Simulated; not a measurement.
# Zn2CuO3: relaxing a made-up structure, part 2 of 2

This structure for Zn2CuO3 is made up. Its elements were placed in a known structure type with a cell scaled to their sizes. What cell does the guess relax to, and how far off was it?

DFT, PBE, plane-wave PAW, files of the set soft_1, scalar-relativistic, ferromagnetic start, cell and ions relaxed at zero pressure; PAW set soft_1 (the session's first sound run).

So far: The starting structure; Relaxing cell and atoms. The relaxed cell has a, b, c = 2.958, 3.761, 11.317 Å (conventional setting).

**3. Electronic structure of the relaxed cell**

With the geometry fixed, one more self-consistent run, with a narrower smearing and the mesh shown in its input, gives the bands, and its pressure, and its forces where symmetry allows any, show how far the geometry depends on these settings.

This step: DFT, PBE, plane-wave PAW, files of the set soft_1, scalar-relativistic, no spin, bands and density of states at the relaxed cell; PAW set soft_1.

Contents of input.yaml:

```yaml
crystal:
  lattice:
    - [-1.479005617, 1.8804326854, 5.6586703718]
    - [1.479005617, -1.8804326854, 5.6586703718]
    - [1.479005617, 1.8804326854, -5.6586703718]
  atoms:
    - { symbol: Zn, position: [0.8443616166, 0.3443616166, 0.5] }
    - { symbol: Zn, position: [0.1556383834, 0.6556383834, 0.5] }
    - { symbol: Cu, position: [0.5, 0.0, 0.5] }
    - { symbol: O, position: [0.0, 0.0, 0.0] }
    - { symbol: O, position: [0.6695225911, 0.1695225911, 0.5] }
    - { symbol: O, position: [0.3304774089, 0.8304774089, 0.5] }
kpoints:
  mp_grid: { grid: [14, 14, 14] }
  band_path:
    path:
      - [[0.0, 0.0, 0.0], [-0.26707854, 0.26707854, 0.26707854], [-0.04468603, 0.04468603, 0.48947106], [0.0, 0.0, 0.5], [0.25, 0.25, 0.25], [0.0, 0.5, 0.0], [0.26707854, 0.73292146, -0.26707854], [0.5, 0.5, -0.5], [0.0, 0.0, 0.0], [0.27760748, -0.27760748, 0.27760748], [0.5, 0.0, 0.0], [0.25, 0.25, 0.25]]
      - [[0.04468603, -0.04468603, 0.51052894], [0.27760748, -0.27760748, 0.27760748]]
      - [[0.72239252, 0.27760748, -0.27760748], [0.5, 0.5, -0.5]]
    npoints: 6
scf:
  occupations: { method: fermi_dirac, width: 0.03 }
  n_extra_bands: 10
hamiltonian:
  xc: pbe
  pseudopotentials: { kind: paw, paw: { folder: soft_1 } }
output:
  forces: true
  stress: true
  write_bands: true
  dos: { projected: true }
  write_density: true
  write_potential: true
  elf: true
  volumetric_format: npy
```

Launch:

```sh
> dft run input.yaml --threads 4 --pin off --max-ram 10240MiB --backend cpu --events-out ev --progress --plain --runs-dir out
```

Numbers of over 12 decimals in the logs are rounded to 6 here.

The program printed:

```text
[...]
Crystal: 6 atoms, lattice volume = 62.951 Å³
Basis set: ecut = 420 eV, 1229 PW (Γ), FFT grids on a1−a2, a2, a2+a3, exchange–correlation on 64×90×40 points (8 copies of the dense FFT grid, shifted against one another)
Bands: 41, of which v1, the nominal top of the filled ones, is band 31 counted from 1 (30 counted from 0)
Symmetry: 8 space group operations
[...]
k-points: 428 of 2744
[...]
SCF iter   1: F=—  HF=-14963.553896 eV  |F-HF|=—  |Δ(HF+E_count)|=         —  Δρ=9.82e-2  dr2=2.70e0  ethr=3.10e-3  ⟨swp⟩=6.1  Hψ=73354  notcnv=0  defer=13
[...]
SCF iter  12: F=-14962.936536 eV  HF=-14962.936536 eV  |F-HF|=6.21e-9  |Δ(HF+E_count)|=   2.16e-8  Δρ=2.54e-6  dr2=1.00e-8  ethr=8.06e-11  ⟨swp⟩=7.1  Hψ=94239  notcnv=0
SCF 1 converged in 12 iterations: F = -14962.936536 eV  dr2 = 1.00e-8
[...]
NSCF: frozen V_eff on 81 k-points
SCF converged after 12 iterations
Free energy (F): -14962.936536 eV
[...]
Internal energy: -14962.934075 eV  (E = F + TS)
E sigma→0 (E₀):  -14962.935306 eV
Entropy (-TS):   -0.002460 eV (-0.410 meV/atom)
Fermi energy:    10.595144 eV
[...]
--- Forces (eV/Å), atoms counted from 1 ---
  atom   1  Zn    -0.00000000    -0.00000000    -0.00005048
  atom   2  Zn     0.00000000     0.00000000     0.00005048
  atom   3  Cu    -0.00000000     0.00000000     0.00000000
  atom   4  O      0.00000000    -0.00000000     0.00000000
  atom   5  O      0.00000000    -0.00000000     0.00756245
  atom   6  O     -0.00000000     0.00000000    -0.00756245
  max |Σ_I F_I| component: 7.65e-29 eV/Å
--- Stress (GPa, compression-positive) ---
        0.000655      -0.000000       0.000000
       -0.000000       0.061639      -0.000000
        0.000000      -0.000000      -0.079231
  P = ⅓ Tr σ = -0.0056 GPa (-0.056 kbar)
--- Band table (eV; the first three rows and the last of 428) ---
  k-point 0: bands = [... 27 lower, 8.3496, 9.0083, 9.1126, 9.2566, 10.3518, 14.1727, 16.2591, 19.4752, ... 6 higher]
  k-point 1: bands = [... 27 lower, 8.4392, 8.8876, 9.2236, 9.2932, 10.8659, 14.2774, 16.2863, 19.0345, ... 6 higher]
  k-point 2: bands = [... 27 lower, 8.5410, 8.7177, 9.1599, 9.7318, 11.8888, 14.5535, 16.3166, 18.4507, ... 6 higher]
  k-point 427: bands = [... 27 lower, 8.8921, 8.9371, 8.9549, 9.6973, 12.6929, 12.9658, 14.3236, 20.5009, ... 6 higher]
```

It took 17 s on 4 threads of INTEL XEON PLATINUM 8581C at 2.30GHz (Emerald Rapids), shared host; peak memory 1 GiB.

Reading the cycles: dr2 is the Hartree energy of the density residual (eV), the measure of convergence; HF is the Harris–Foulkes estimate of the energy, which meets the free energy F at convergence.

This step gave:

```yaml
free_energy: -14962.9365 eV
energy_at_zero_smearing: -14962.9353 eV
smearing_term_ts: 0.002460 eV
fermi_energy: 10.60 eV
pressure: -0.005645 GPa
```

From bands.tsv, the bands that come nearest the Fermi level along the path, at its corners, in eV from the Fermi level:

```
point  band 27  band 28  band 29  band 30  band 31  band 32  band 33  band 34
    Γ    -2.27    -2.25    -1.59    -1.48    -1.34    -0.24     3.58     5.66
    X    -2.23    -1.87    -1.57    -1.35    -0.80     3.64     4.33     5.14
    L    -1.80    -1.75    -1.75    -1.46     0.61     2.60     3.02     4.50
    T    -1.79    -1.76    -1.73    -1.43     0.64     2.53     2.94     4.47
    W    -1.94    -1.78    -1.74    -1.43     0.52     2.80     2.95     4.32
    R    -2.15    -1.89    -1.80    -1.40    -0.76     4.04     4.20     4.54
   X1    -2.23    -1.87    -1.57    -1.35    -0.80     3.64     4.33     5.14
    Z    -2.77    -1.70    -1.66    -1.64    -0.90     2.10     2.37     3.73
    Γ    -2.27    -2.25    -1.59    -1.48    -1.34    -0.24     3.58     5.66
    Y    -1.57    -1.50    -1.01    -0.85     0.77     3.16     4.28     4.94
    S    -1.75    -1.46    -1.09    -0.84     0.78     3.22     4.68     5.14
    W    -1.94    -1.78    -1.74    -1.43     0.52     2.80     2.95     4.32
   L1    -1.80    -1.75    -1.75    -1.46     0.61     2.60     3.02     4.50
    Y    -1.57    -1.50    -1.01    -0.85     0.77     3.16     4.28     4.94
   Y1    -1.57    -1.50    -1.01    -0.85     0.77     3.16     4.28     4.94
    Z    -2.77    -1.70    -1.66    -1.64    -0.90     2.10     2.37     3.73
```

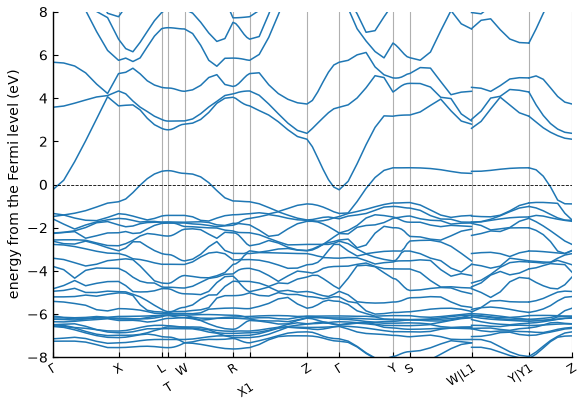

Bands along the path. 7 bands lie wholly below the window drawn.

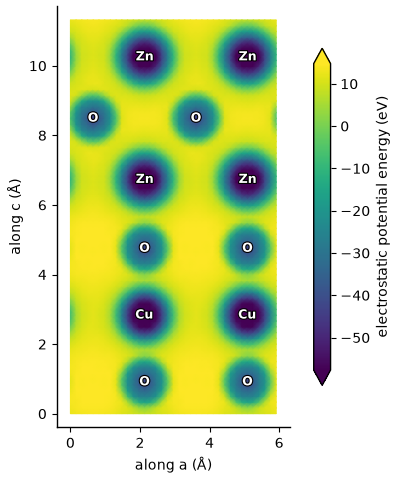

Electrostatic potential energy in the ac plane of the conventional cell at fractional y = 0.000, with atoms of Zn and Cu and O within 0.2 Å of it. With pseudopotentials it is smooth inside the atoms' cores, unlike the true potential. The map starts off the cell's origin, so that atoms lie inside it.

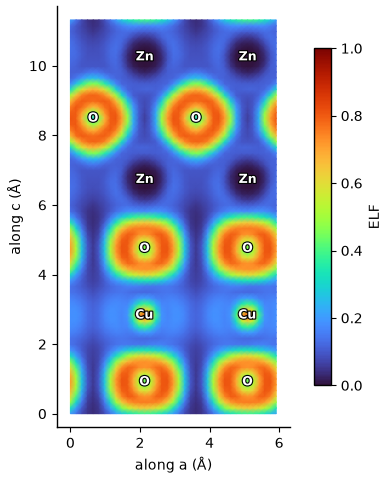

ELF in the ac plane of the conventional cell at fractional y = 0.000, with atoms of Zn and Cu and O within 0.2 Å of it. It is the smooth field of the valence electrons, not physical close to the nuclei. The map starts off the cell's origin, so that atoms lie inside it.

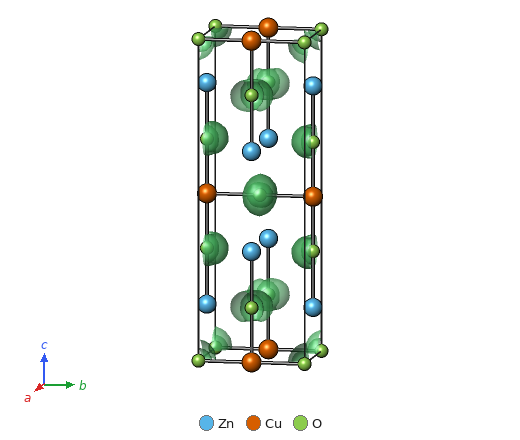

Surface of ELF = 0.75.

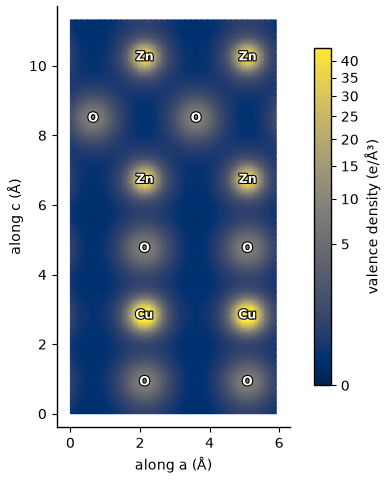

Valence density in the ac plane of the conventional cell at fractional y = 0.000, with atoms of Zn and Cu and O within 0.2 Å of it. It is the smooth field of the valence electrons, not physical close to the nuclei. The map starts off the cell's origin, so that atoms lie inside it. The colour scale is stretched toward low values.

**4. Summary of results**

```json
{
  "space group, relaxed": "Immm",
  "conventional cell": "a = 2.958, b = 3.761, c = 11.317 Å; α = 90.0°, β = 90.0°, γ = 90.0°",
  "volume per atom": "10.49 Å³ (guess 11.07)",
  "total moment": "0.00 μB in the cell of 6 atoms"
}
```

**Reading.** Zn2CuO3 relaxes to Immm with a = 2.958, b = 3.761 and c = 11.317 Å. The guessed volume was 6 % too large. The space group Immm was held in the relaxation, so the end point is a stationary structure within it and may be a saddle against distortions or other arrangements. The moments died out from this one start and weren't seeded again at the relaxed cell. Bands cross the Fermi level, so it is a metal or semimetal at this level. The electron count is odd, which forces that without spin polarisation or a larger cell. On the 14×14×14 mesh with the narrower smearing (relaxed on 11×11×11) the largest force component is 0.008 eV/Å and the largest stress component is 0.079 GPa, against the relaxation's thresholds of 0.015 eV/Å and 0.05 GPa. The cutoff wasn't tested. No dispersion term is used, so weakly bound directions may come out too long. Nothing here tests whether the compound is stable against decomposition.

[Logs are printed without paths, hosts, clocks, repeated set-up lines and the standing remarks that a program may print on its own settings, such as how far it seeks lower states.]

[Hosts, paths, dates, database ids (printed as entryN), source tags and the programs' standing remarks are cut or masked in the printed files.]
